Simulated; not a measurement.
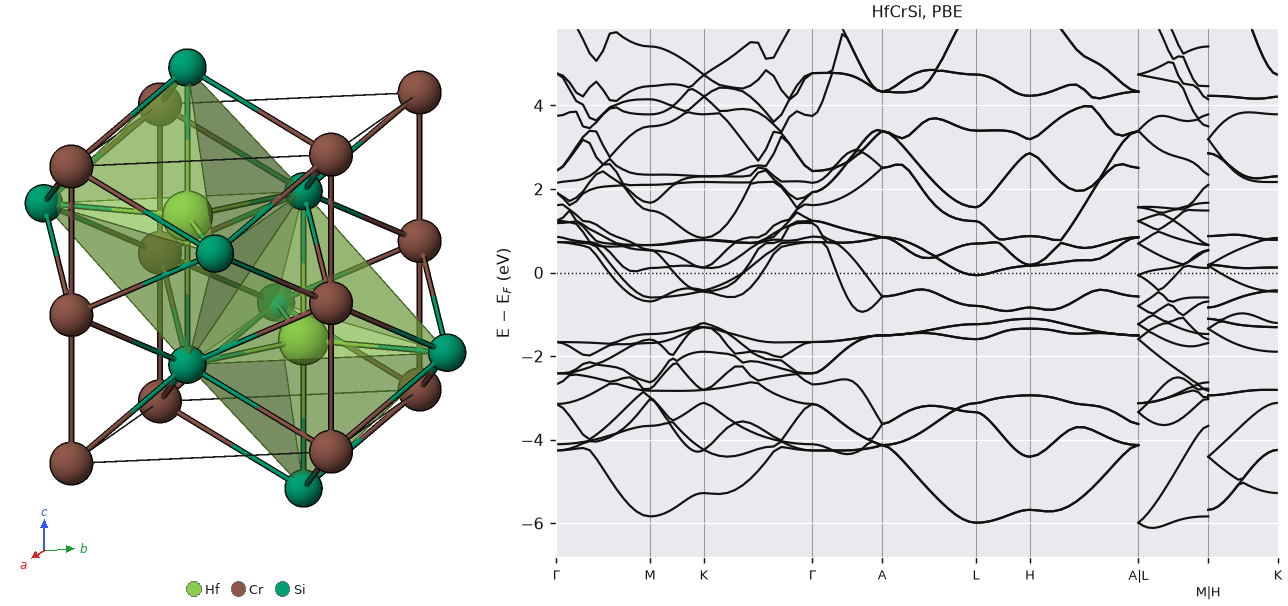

Band structure, beside the structure. Energies are counted from the Fermi level.

Calculation on HfCrSi, space group P6_3/mmc, 6 atoms in the cell.

DFT PBE, scalar-relativistic, plane waves, PAW, no spin polarisation, 12×12×8 k mesh, Gaussian smearing of 0.1 eV.

> Is there a gap at the Fermi level?

A metal: bands cross the Fermi level along this path.

> On which lines of the path do bands cross the Fermi level?

Bands cross the Fermi level on Γ–M, M–K, K–Γ, Γ–A, A–L, L–H, L–M and H–K, and not on H–A.

> Which levels at Γ lie nearest to the Fermi level?

At Γ the nearest levels lie 1.66 eV below and 0.73 eV above the Fermi level.

The run has no spin polarisation, so a magnetic state may lie lower. The structure is an invented one, so it need not be a known or stable phase. Spin-orbit coupling is left out, which matters for Hf.

Time and hardware: the PBE single point behind this (6 atoms in its input) took 4.3 min of wall time on one thread of Intel Xeon at 2.5 GHz (Skylake/Cascade Lake), with a peak memory of 0.84 GiB. The host was shared, and the program was a development build.
